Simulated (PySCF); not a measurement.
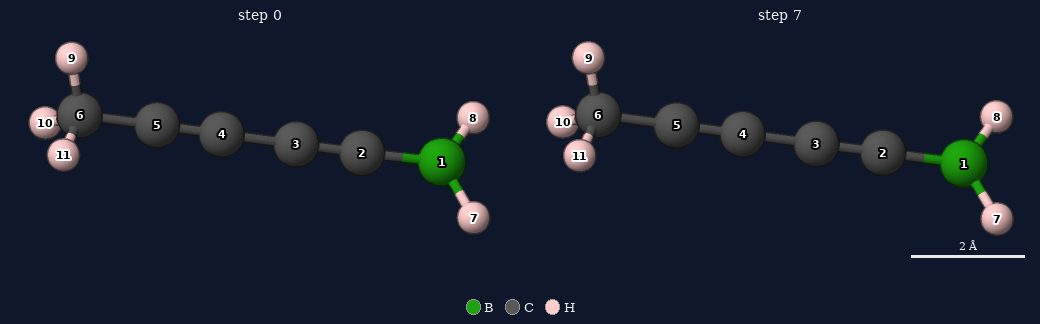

The structure of C5H5B before (left) and after (right) a relaxation, at one scale.

Style: ball-and-stick. Shown at a tilt.

The start comes from GFN2-xTB. Its atoms were then displaced at random by about 0.01 Å.

These are results of PBE0-D3(BJ)/def2-SVP geometry optimisation, gas phase in PySCF, not measurements. 

Describe what moved and what it gained.

The energy falls by 0.188 eV in 7 geometry steps. The largest move after the best rigid fit is that of H8, 0.083 Å. By element the largest moves are H 0.083 Å, B 0.051 Å, C 0.034 Å. Among the contacts that change: B1–H8 1.150 → 1.208 Å, C4–C5 1.189 → 1.221 Å, B1–C2 1.467 → 1.498 Å, C3–C4 1.390 → 1.362 Å. Bond angles that change, for instance: C3–C4–C5 177.0° → 180.0°.

Timing: the PBE0-D3(BJ)/def2-SVP geometry optimisation behind this (11 atoms in its input) took 27 s (wall time) on one thread of Arm Neoverse V2, with a peak memory of 0.43 GiB. The host was shared with other jobs.
